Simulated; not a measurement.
## C on Sr(110): change of the work function

Aim: the work function of Sr(110) at several coverages of C (hollow site), and the dipole that each adsorbate carries.

Program: an electronic-structure code. Level of theory: plane-wave DFT, PBE, built-in PAW. Results are calculated unless marked as measured.

## 1. Starting point

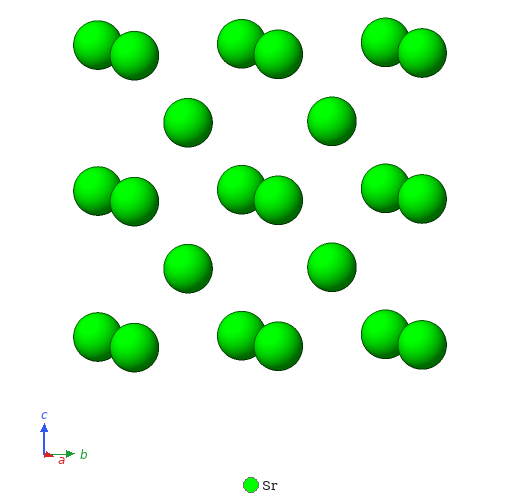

Start, viewed from the side, with the c axis up; strontium green. 1×2×1 cells are drawn. Some periodic images of atoms are drawn too.

The cell holds 5 atoms: 5 Sr. Cell: a = 6.080 Å, b = 4.299 Å, c = 26.598 Å, α = 90.0°, β = 90.0°, γ = 90.0°. Vacuum lies along c.

## 2. The clean slab

The bare slab comes first, as the zero from which every change is counted. The two lowest layers are held at bulk places and the upper ones relax. The dipole correction removes the false field that a one-sided slab makes across the periodic vacuum, so each face gets a flat vacuum level of its own.

Input file input.yaml:

```yaml
crystal:
  lattice:
    - [6.08, 0.0, 0.0]
    - [0.0, 4.2992092296, 0.0]
    - [0.0, 0.0, 26.5984184592]
  atoms:
    - { symbol: Sr, position: [0.0, 0.0, 0.3383659827] }
    - { symbol: Sr, position: [0.5, 0.5, 0.4191829913] }
    - { symbol: Sr, position: [0.0, 0.0, 0.5] }
    - { symbol: Sr, position: [0.5, 0.5, 0.5808170087] }
    - { symbol: Sr, position: [0.0, 0.0, 0.6616340173] }
kpoints:
  mp_grid: { grid: [5, 7, 1] }
hamiltonian:
  xc: pbe
scf:
  occupations: { method: fermi_dirac, width: 0.1 }
  convergence: { dr2_threshold: 1.0e-08 }
efield:
  axis: 3
  dipole_correction: true
  ramp_position: 0.97
  ramp_width: 0.06
relax:
  f_tol: 0.02
  max_steps: 60
  constraints: [{ sites: [0, 1] }]
output:
  write_potential: true
  write_density: true
  volumetric_format: npy
```

Run with:

```console
dft run input.yaml --threads 4 --pin off --max-ram 12288MiB --backend cpu --events-out ev --progress --plain --runs-dir out
```

Numbers of over 12 decimals in the logs are rounded to 6 here.

Log:

```text
Engine: dft, aarch64-unknown-linux-gnu
Pseudopotentials: kind: paw
Pseudopotential: Sr, paw, valence charge 10, recommended cutoff 420 eV (normal), Sr.paw
Functional definition: PBE
  parameter kappa = 0.804
  parameter beta = 0.066725
  exchange = pbe_x(kappa = kappa, mu = beta*pi^2/3)
  correlation = pbe_c(beta = beta)
Crystal: 5 atoms, lattice volume = 695.261 Å³
Basis set: ecut = 420 eV, 13595 PW (Γ), exchange–correlation on 90×60×360 points (8 copies of the dense FFT grid, shifted against one another)
Bands: 30, of which v1, the nominal top of the filled ones, is band 25 counted from 1 (24 counted from 0)
Symmetry: 4 space group operations
k-points: 12 of 35
Non-local potential: Sr, projectors of the file, l = 0: 3, l = 1: 2, l = 2: 2
PAW form: soft (Blöchl's): semilocal exchange-correlation on the pseudo side does not see the compensation charge
PAW one-centre angular grid: Sr, 110 points (default); XC on 64 Gauss nodes
Initial density: superposition of atomic densities (neutral atoms: chi_scale 0, normalization atom), corrected by the library's trained network
Initial wavefunctions: pseudopotential atomic-orbital guess
Functional: x = pbe(κ = 0.804, μ = 0.219515), c = pbe(β = 0.066725)
SCF iter   1: F=—  HF=-17719.960514 eV  |F-HF|=—  |Δ(HF+E_count)|=         —  Δρ=1.97e-3  dr2=8.86e-1  ethr=1.77e-3  p=0.000 e·Å  D=2.26e-14 V/Å  ΔV_dip=-0.00 eV  dr2_dipole=1.46e-10  V_vac-E_F(+/−)=2.28/2.28 eV  ⟨swp⟩=15.1  Hψ=5653  notcnv=0
efield: sawtooth ramp at fractional position 0.9700 (set: `efield.ramp_position`, or a place that a band, a saddle search or an elastic batch's reference lends), width 0.0600; the density the first Hamiltonian is built on has a dipole p = 0.000 e·Å; the dipole correction subtracts the counter field D = 2.26e-14 V/Å, which shifts the + side's vacuum level by -0.00 eV against the − side's; the planar-averaged density in the ramp window peaks in size at 1.1e-6 e/Å³
automatic band count: the SCF goes on with 35 bands, as 30 were too few: the levels above may hold too much charge
preconditioner: auto → LDOS  [metal: Δε(μ)=0.050 eV  Ē_g=2.028 eV  σ=0.100 eV  W_gap=0.12  n_scr=58 (ndim 8)  ℏωp=4.5 eV  f_vac=0.503  D(μ)=7.04/eV (n_scr^D=24)  β→1.0]
SCF iter   2: F=—  HF=-17719.903092 eV  |F-HF|=—  |Δ(HF+E_count)|=   5.74e-2  Δρ=7.47e-4  dr2=1.73e-2  ethr=1.77e-3  p=0.000 e·Å  D=6.90e-7 V/Å  ΔV_dip=-0.00 eV  dr2_dipole=8.89e-10  V_vac-E_F(+/−)=2.54/2.54 eV  ⟨swp⟩=2.2  Hψ=550  notcnv=0
SCF iter   3: F=—  HF=-17719.904652 eV  |F-HF|=—  |Δ(HF+E_count)|=   1.56e-3  Δρ=2.96e-4  dr2=3.81e-3  ethr=3.47e-5  p=0.000 e·Å  D=8.88e-7 V/Å  ΔV_dip=-0.00 eV  dr2_dipole=1.64e-10  V_vac-E_F(+/−)=2.55/2.55 eV  ⟨swp⟩=2.0  Hψ=676  notcnv=0
SCF iter   4: F=—  HF=-17719.904715 eV  |F-HF|=—  |Δ(HF+E_count)|=   6.27e-5  Δρ=9.73e-5  dr2=2.78e-4  ethr=7.62e-6  p=0.000 e·Å  D=3.69e-7 V/Å  ΔV_dip=-0.00 eV  dr2_dipole=7.32e-11  V_vac-E_F(+/−)=2.58/2.58 eV  ⟨swp⟩=2.8  Hψ=624  notcnv=0
SCF iter   5: F=—  HF=-17719.904773 eV  |F-HF|=—  |Δ(HF+E_count)|=   5.77e-5  Δρ=3.95e-5  dr2=2.50e-5  ethr=5.55e-7  p=0.000 e·Å  D=7.80e-8 V/Å  ΔV_dip=-0.00 eV  dr2_dipole=3.03e-12  V_vac-E_F(+/−)=2.59/2.59 eV  ⟨swp⟩=2.0  Hψ=623  notcnv=0
SCF iter   6: F=—  HF=-17719.904767 eV  |F-HF|=—  |Δ(HF+E_count)|=   6.07e-6  Δρ=1.54e-5  dr2=3.52e-6  ethr=5.01e-8  p=-0.000 e·Å  D=-1.39e-8 V/Å  ΔV_dip=0.00 eV  dr2_dipole=9.33e-15  V_vac-E_F(+/−)=2.60/2.60 eV  ⟨swp⟩=2.2  Hψ=721  notcnv=0
SCF iter   7: F=—  HF=-17719.904652 eV  |F-HF|=—  |Δ(HF+E_count)|=   1.14e-4  Δρ=4.31e-6  dr2=2.80e-7  ethr=7.03e-9  p=-0.000 e·Å  D=-2.12e-8 V/Å  ΔV_dip=0.00 eV  dr2_dipole=1.89e-13  V_vac-E_F(+/−)=2.60/2.60 eV  ⟨swp⟩=2.1  Hψ=703  notcnv=0
SCF iter   8: F=—  HF=-17719.904652 eV  |F-HF|=—  |Δ(HF+E_count)|=   2.20e-7  Δρ=1.54e-6  dr2=3.55e-8  ethr=5.60e-10  p=-0.000 e·Å  D=-2.32e-9 V/Å  ΔV_dip=0.00 eV  dr2_dipole=2.70e-14  V_vac-E_F(+/−)=2.60/2.60 eV  ⟨swp⟩=2.7  Hψ=747  notcnv=0
SCF iter   9: F=-17719.904652 eV  HF=-17719.904652 eV  |F-HF|=3.49e-10  |Δ(HF+E_count)|=   9.12e-9  Δρ=3.95e-7  dr2=1.85e-9  ethr=2.00e-11  p=0.000 e·Å  D=4.44e-9 V/Å  ΔV_dip=-0.00 eV  dr2_dipole=3.64e-14  V_vac-E_F(+/−)=2.60/2.60 eV  ⟨swp⟩=10.9  Hψ=3099  notcnv=0
SCF 1 converged in 9 iterations: F = -17719.904652 eV  dr2 = 1.85e-9
  greatest PAW one-centre occupation: 0.988 electrons in one spin orbital (limit 2), on the Sr atom at site 0 (counted from 0), in its partial waves of l = 0
relax step   1: F+E_penalty+E_count = -17719.90465250 eV  Δ(F+E_penalty+E_count) = +0.000e0 eV  max|allowed force component| = 6.824e-2 eV/Å  Δτ_max = 0.0000 Å  (9 SCF iters, accepted)
Bands: 35, of which v1, the nominal top of the filled ones, is band 25 counted from 1 (24 counted from 0)
Initial density: handed on by an earlier stage of this run
Initial wavefunctions: those handed on with the density
iter 1 solved again at ethr=5.71e-5 eV; its pass at ethr=3.10e-3 eV (dr2=2.85e-2 eV) is discarded
SCF iter   1: F=—  HF=-17719.909055 eV  |F-HF|=—  |Δ(HF+E_count)|=         —  Δρ=3.81e-4  dr2=1.46e-2  ethr=5.71e-5  p=0.000 e·Å  D=4.69e-9 V/Å  ΔV_dip=-0.00 eV  dr2_dipole=2.89e-3  V_vac-E_F(+/−)=2.60/2.60 eV  ⟨swp⟩=2.0  Hψ=1423  notcnv=0
efield: sawtooth ramp at fractional position 0.9700 (set: `efield.ramp_position`, or a place that a band, a saddle search or an elastic batch's reference lends), width 0.0600; the density the first Hamiltonian is built on has a dipole p = 0.000 e·Å; the dipole correction subtracts the counter field D = 4.69e-9 V/Å, which shifts the + side's vacuum level by -0.00 eV against the − side's; the planar-averaged density in the ramp window peaks in size at 7.3e-7 e/Å³
preconditioner: auto → LDOS  [metal: Δε(μ)=0.029 eV  Ē_g=2.097 eV  σ=0.100 eV  W_gap=0.07  n_scr=58 (ndim 8)  ℏωp=4.5 eV  f_vac=0.502  D(μ)=7.06/eV (n_scr^D=24)  β→1.0]
SCF iter   2: F=—  HF=-17719.908393 eV  |F-HF|=—  |Δ(HF+E_count)|=   6.62e-4  Δρ=1.06e-4  dr2=3.60e-4  ethr=2.93e-5  p=0.002 e·Å  D=6.34e-4 V/Å  ΔV_dip=-0.02 eV  dr2_dipole=6.37e-5  V_vac-E_F(+/−)=2.58/2.60 eV  ⟨swp⟩=1.4  Hψ=427  notcnv=0
SCF iter   3: F=—  HF=-17719.908444 eV  |F-HF|=—  |Δ(HF+E_count)|=   5.15e-5  Δρ=4.61e-5  dr2=6.01e-5  ethr=7.19e-7  p=0.001 e·Å  D=2.26e-4 V/Å  ΔV_dip=-0.01 eV  dr2_dipole=5.12e-9  V_vac-E_F(+/−)=2.59/2.60 eV  ⟨swp⟩=2.2  Hψ=712  notcnv=0
SCF iter   4: F=—  HF=-17719.908430 eV  |F-HF|=—  |Δ(HF+E_count)|=   1.44e-5  Δρ=2.82e-5  dr2=1.17e-5  ethr=1.20e-7  p=0.000 e·Å  D=5.86e-5 V/Å  ΔV_dip=-0.00 eV  dr2_dipole=2.08e-7  V_vac-E_F(+/−)=2.60/2.60 eV  ⟨swp⟩=2.0  Hψ=666  notcnv=0
SCF iter   5: F=—  HF=-17719.908402 eV  |F-HF|=—  |Δ(HF+E_count)|=   2.72e-5  Δρ=3.99e-6  dr2=3.80e-7  ethr=2.34e-8  p=-0.000 e·Å  D=-2.46e-5 V/Å  ΔV_dip=0.00 eV  dr2_dipole=7.02e-8  V_vac-E_F(+/−)=2.60/2.60 eV  ⟨swp⟩=2.0  Hψ=670  notcnv=0
SCF iter   6: F=—  HF=-17719.908324 eV  |F-HF|=—  |Δ(HF+E_count)|=   7.88e-5  Δρ=1.47e-6  dr2=4.00e-8  ethr=7.59e-10  p=-0.000 e·Å  D=-4.05e-5 V/Å  ΔV_dip=0.00 eV  dr2_dipole=2.81e-9  V_vac-E_F(+/−)=2.60/2.60 eV  ⟨swp⟩=2.8  Hψ=667  notcnv=0
SCF iter   7: F=-17719.908324 eV  HF=-17719.908324 eV  |F-HF|=7.24e-10  |Δ(HF+E_count)|=   1.33e-8  Δρ=3.82e-7  dr2=2.28e-9  ethr=2.00e-11  p=-0.000 e·Å  D=-4.43e-5 V/Å  ΔV_dip=0.00 eV  dr2_dipole=1.31e-10  V_vac-E_F(+/−)=2.60/2.60 eV  ⟨swp⟩=11.2  Hψ=3177  notcnv=0
SCF 2 converged in 7 iterations: F = -17719.908324 eV  dr2 = 2.28e-9
  greatest PAW one-centre occupation: 0.988 electrons in one spin orbital (limit 2), on the Sr atom at site 4 (counted from 0), in its partial waves of l = 0
relax step   2: F+E_penalty+E_count = -17719.90832360 eV  Δ(F+E_penalty+E_count) = -3.671e-3 eV  max|allowed force component| = 4.628e-2 eV/Å  Δτ_max = 0.0574 Å  (7 SCF iters, accepted)
SCF iter   1: F=—  HF=-17719.910917 eV  |F-HF|=—  |Δ(HF+E_count)|=         —  Δρ=6.38e-4  dr2=4.15e-2  ethr=8.39e-4  p=-0.000 e·Å  D=-4.43e-5 V/Å  ΔV_dip=0.00 eV  dr2_dipole=1.01e-2  V_vac-E_F(+/−)=2.61/2.61 eV  ⟨swp⟩=7.0  Hψ=1237  notcnv=0
efield: sawtooth ramp at fractional position 0.9700 (set: `efield.ramp_position`, or a place that a band, a saddle search or an elastic batch's reference lends), width 0.0600; the density the first Hamiltonian is built on has a dipole p = -0.000 e·Å; the dipole correction subtracts the counter field D = -4.43e-5 V/Å, which shifts the + side's vacuum level by +0.00 eV against the − side's; the planar-averaged density in the ramp window peaks in size at 7.1e-7 e/Å³
preconditioner: auto → LDOS  [metal: Δε(μ)=0.036 eV  Ē_g=2.085 eV  σ=0.100 eV  W_gap=0.09  n_scr=58 (ndim 8)  ℏωp=4.5 eV  f_vac=0.506  D(μ)=7.02/eV (n_scr^D=24)  β→1.0]
SCF iter   2: F=—  HF=-17719.910664 eV  |F-HF|=—  |Δ(HF+E_count)|=   2.53e-4  Δρ=1.84e-4  dr2=3.59e-3  ethr=8.30e-5  p=0.005 e·Å  D=1.29e-3 V/Å  ΔV_dip=-0.03 eV  dr2_dipole=1.91e-3  V_vac-E_F(+/−)=2.57/2.60 eV  ⟨swp⟩=2.2  Hψ=588  notcnv=0
SCF iter   3: F=—  HF=-17719.910784 eV  |F-HF|=—  |Δ(HF+E_count)|=   1.20e-4  Δρ=7.26e-5  dr2=1.79e-4  ethr=7.19e-6  p=0.002 e·Å  D=4.07e-4 V/Å  ΔV_dip=-0.01 eV  dr2_dipole=2.69e-5  V_vac-E_F(+/−)=2.59/2.60 eV  ⟨swp⟩=1.8  Hψ=442  notcnv=0
SCF iter   4: F=—  HF=-17719.910827 eV  |F-HF|=—  |Δ(HF+E_count)|=   4.25e-5  Δρ=4.44e-5  dr2=4.99e-5  ethr=3.58e-7  p=-0.000 e·Å  D=-3.32e-5 V/Å  ΔV_dip=0.00 eV  dr2_dipole=2.41e-6  V_vac-E_F(+/−)=2.60/2.60 eV  ⟨swp⟩=2.4  Hψ=705  notcnv=0
SCF iter   5: F=—  HF=-17719.910793 eV  |F-HF|=—  |Δ(HF+E_count)|=   3.38e-5  Δρ=9.45e-6  dr2=5.78e-6  ethr=9.98e-8  p=-0.000 e·Å  D=-1.11e-4 V/Å  ΔV_dip=0.00 eV  dr2_dipole=1.63e-6  V_vac-E_F(+/−)=2.60/2.60 eV  ⟨swp⟩=2.0  Hψ=599  notcnv=0
SCF iter   6: F=—  HF=-17719.910688 eV  |F-HF|=—  |Δ(HF+E_count)|=   1.05e-4  Δρ=2.93e-6  dr2=1.19e-7  ethr=1.16e-8  p=-0.001 e·Å  D=-1.61e-4 V/Å  ΔV_dip=0.00 eV  dr2_dipole=3.11e-10  V_vac-E_F(+/−)=2.60/2.60 eV  ⟨swp⟩=2.0  Hψ=511  notcnv=0
SCF iter   7: F=—  HF=-17719.910688 eV  |F-HF|=—  |Δ(HF+E_count)|=   4.28e-8  Δρ=7.51e-7  dr2=1.11e-8  ethr=2.00e-11  p=-0.001 e·Å  D=-1.74e-4 V/Å  ΔV_dip=0.00 eV  dr2_dipole=1.06e-9  V_vac-E_F(+/−)=2.60/2.60 eV  ⟨swp⟩=11.8  Hψ=3420  notcnv=0
SCF iter   8: F=-17719.910688 eV  HF=-17719.910688 eV  |F-HF|=1.28e-9  |Δ(HF+E_count)|=   4.07e-9  Δρ=3.51e-7  dr2=1.97e-9  ethr=2.00e-11  p=-0.001 e·Å  D=-1.74e-4 V/Å  ΔV_dip=0.00 eV  dr2_dipole=1.66e-10  V_vac-E_F(+/−)=2.60/2.60 eV  ⟨swp⟩=10.4  Hψ=2773  notcnv=0
SCF 3 converged in 8 iterations: F = -17719.910688 eV  dr2 = 1.97e-9
relax step   3: F+E_penalty+E_count = -17719.91068772 eV  Δ(F+E_penalty+E_count) = -2.364e-3 eV  max|allowed force component| = 3.229e-3 eV/Å  Δτ_max = 0.1028 Å  (8 SCF iters, accepted)
NSCF: frozen V_eff on 12 k-points
the band table was solved once a step of the walk had ended and its energy, with any forces and stress, was formed, with the checks that follow a solve (2354 applications of the Hamiltonian). They found nothing against the state; the energy, forces and stress were not computed again (output.eigenvalues in the input reference)
WARN: The output density's exchange-correlation potential varies sharply where the density is thin. Do not read a vacuum level from v_tot or v_xc, or from such a field of the output density. On a cell that repeats whose density bears no net charge and no dipole along the vacuum's axis use v_es (v_loc + v_h of the components); under efield.dipole_correction with no amplitude use v_es + v_field, which holds any externa [...]
SCF converged after 8 iterations
Free energy (F): -17719.910688 eV
Harris-Foulkes:  -17719.910688 eV  (|F-HF|=1.28e-9)
Internal energy: -17719.676425 eV  (E = F + TS)
E sigma→0 (E₀):  -17719.793556 eV
Entropy (-TS):   -0.234263 eV (-46.853 meV/atom)
Fermi energy:    0.521586 eV
Dipole field:    D = -0.000165 V/Å  (p = -0.000634 e·Å, saw-weighted, corrected)
Work function:   Φ+ = 2.6023 eV   Φ− = 2.5979 eV
Levels:          The Fermi level and band energies are counted from a zero that moves with the ramp; work functions are not
--- Per-component energies (eV) ---
  E_band       = -918.417116
  E_kinetic    = 1203.438159
  E_local      = -18087.069093  (includes V_loc(G=0)·N_el)
  E_nonlocal   = 1014.875268
  E_hartree    = 7973.460426
  E_xc         = -853.687106
  E_vxc        = -792.957037  (∫ρ·V_xc dr)
  E_paw        = -13473.628712  (= ΣΔE_a)
  E_vpaw       = -203.622163  (= ΣTr[D̂ρ^β])
  E_aug_tail   = -0.000006  (compensation charges beyond the density's cutoff)
  E_efield     = 0.000000  (sawtooth field / dipole correction)
  E_vefield    = -0.000521  (∫n·V_field dr)
  E_ewald      = 4502.934639
  E_smearing   = -0.234263  (= −TS)
  E_closure    = -0.000000  (closes the sum)
  Σ components = -17719.910688   (vs F -17719.910688, Δ=0.00e0)
--- Forces (eV/Å), atoms counted from 1 ---
  atom   1  Sr     0.00000000     0.00000000     0.04449177
  atom   2  Sr     0.00000000    -0.00000000    -0.04809167
  atom   3  Sr     0.00000000    -0.00000000    -0.00170723
  atom   4  Sr     0.00000000     0.00000000     0.00207141
  atom   5  Sr     0.00000000     0.00000000     0.00322912
  max |Σ_I F_I| component: 6.60e-6 eV/Å
--- Band table (eV; the first three rows and the last of 12) ---
  k-point 0: bands = [... 21 lower, -2.1132, -1.0489, 0.0394, 0.1377, 0.7367, 0.7671, 1.3031, 1.3643, ... 6 higher]
  k-point 1: bands = [... 21 lower, -1.9118, -0.8654, 0.1928, 0.3057, 0.8322, 0.8631, 1.2225, 1.2856, ... 6 higher]
  k-point 2: bands = [... 21 lower, -1.3557, -0.4026, 0.4169, 0.5667, 0.9182, 1.0215, 1.0567, 1.1352, ... 6 higher]
  k-point 11: bands = [... 21 lower, -0.2266, -0.0354, 0.4709, 0.5286, 0.6641, 0.6709, 0.9219, 0.9998, ... 6 higher]
--- Relaxed structure (3 steps of the walk, 3 accepted, 0 SCFs on fresh bases) ---
  F+E_penalty+E_count = -17719.91068772 eV   max|allowed force component| = 3.229e-3 eV/Å
  atoms:
    - { symbol: Sr, position: [0.0, 0.0, 0.338366] }
    - { symbol: Sr, position: [0.5, 0.500000, 0.4191829913] }
    - { symbol: Sr, position: [0.0, -7.919694833092747e-19, 0.497694] }
    - { symbol: Sr, position: [0.5, 0.500000, 0.577279] }
    - { symbol: Sr, position: [0.0, -2.068333419266296e-18, 0.655612] }
```

Wall time 26 s (4 threads of Arm Neoverse V1, shared host); peak memory 0.97 GiB.

Relaxation path:

```
step  energy less that of the first step (eV)  largest force component (eV/Å)
   1                                   0.0000                          0.0682
   2                                  -0.0037                          0.0463
   3                                  -0.0060                          0.0032
```

Forces are held to the 4 operations that the run works with; a distortion that breaks them can't arise in this run.

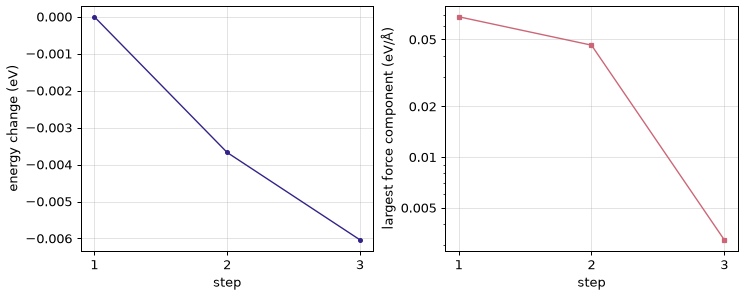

Energy and largest force along the relaxation.

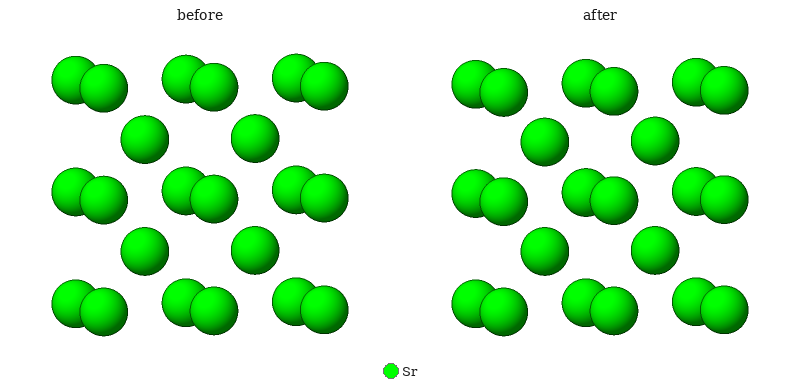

The structure before and after the relaxation, drawn at the same scale.

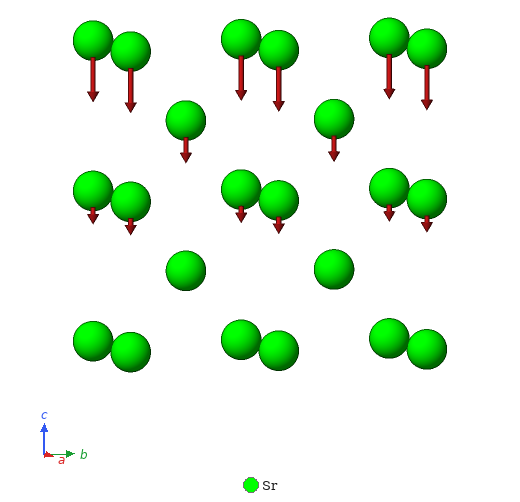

Displacements in the relaxation, exaggerated; the longest in the cell stands for 0.16 Å. 1×2×1 cells are drawn. Some periodic images of atoms are drawn too.

The atoms that moved most (Å):

```
atom     dx     dy      dz  length
 Sr5  0.000  0.000  -0.160   0.160
 Sr4  0.000  0.000  -0.094   0.094
 Sr3  0.000  0.000  -0.061   0.061
```

Final coordinates:

```cif
data_structure
_symmetry_space_group_name_H-M 'P 1'
_symmetry_Int_Tables_number 1
_cell_length_a 6.0800
_cell_length_b 4.2992
_cell_length_c 26.5984
_cell_angle_alpha 90.000
_cell_angle_beta 90.000
_cell_angle_gamma 90.000
_cell_volume 695.26
loop_
_atom_site_label
_atom_site_type_symbol
_atom_site_fract_x
_atom_site_fract_y
_atom_site_fract_z
_atom_site_occupancy
Sr1 Sr 0.00000 0.00000 0.33837 1
Sr2 Sr 0.50000 0.50000 0.41918 1
Sr3 Sr 0.00000 0.00000 0.49769 1
Sr4 Sr 0.50000 0.50000 0.57728 1
Sr5 Sr 0.00000 0.00000 0.65561 1
```

This step gave:

```yaml
energy_at_zero_smearing: -17719.7936 eV
work_function_upper_face: 2.602 eV
dipole_along_the_normal: -6.34e-4 e·Å
```

Running mean over 2.15 Å of the planar mean; the ramp of the sawtooth is left out. Electron's electrostatic potential energy less the Fermi level against z:

```
z (Å)  electron's electrostatic potential energy less the Fermi level (eV)
    4                                                                 2.59
    6                                                                 2.45
    8                                                                -1.40
   10                                                                -4.06
   12                                                                -4.16
   14                                                                -4.03
   16                                                                -4.21
   18                                                                -3.11
   20                                                                 2.29
   22                                                                 2.59
```

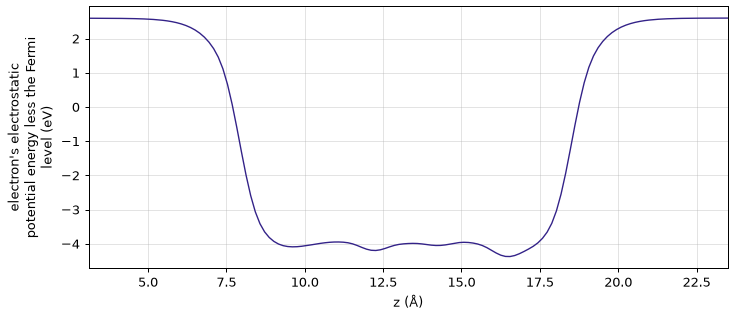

Electron's electrostatic potential energy less the Fermi level against z.

The relaxation took 3 steps and lowered the energy by 0.0060 eV; the largest force on the free atoms ends at 0.0032 eV/Å.

The work function of the upper face is 2.60 eV.

(Continued in part 2 of 6.)

[Logs are printed without paths, hosts, clocks, repeated set-up lines and the standing remarks that a program may print on its own settings, such as how far it seeks lower states.]

[Hosts, paths, dates, database ids (printed as entryN), source tags and the programs' standing remarks are cut or masked in the printed files.]

[Maps of the electrostatic potential energy from the program leave out the sawtooth potential of an applied field or a dipole correction, so their vacuum need not be flat; planar profiles and work functions include it.]
